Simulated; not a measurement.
# Band structure of SnS₂

A single layer of SnS₂ with a hexagonal cell, 3.0 Å from its lowest to its highest nuclei; a = 3.620 Å in the plane. The plot shows bands calculated with the PBEsol functional (a plane-wave cutoff of 420 eV and 6 × 6 × 1 k-points). Dots are the computed points. Zero is the top of the valence band.

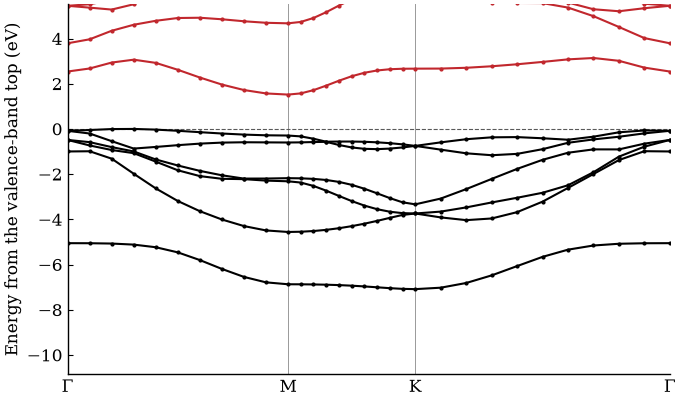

On the lines shown, the highest filled state is between Γ and M (about 30 % of the way from Γ), the lowest empty one at M. The gap between them is 1.52 eV and indirect; the smallest vertical gap is 1.81 eV, at M. The uppermost set of filled bands, five in number, spans 4.6 eV on these lines. A gap of 0.5 eV parts them from the next set. Gaps from PBEsol tend to fall short of measured ones, often by a third or more. Spin–orbit coupling is left out.

Measured cost: 2.4 s on 4 threads of Arm Neoverse V1, shared host (SCF and bands, PBEsol, SnS2, 3 atoms, k-mesh 6×6×1, cutoff 420 eV).
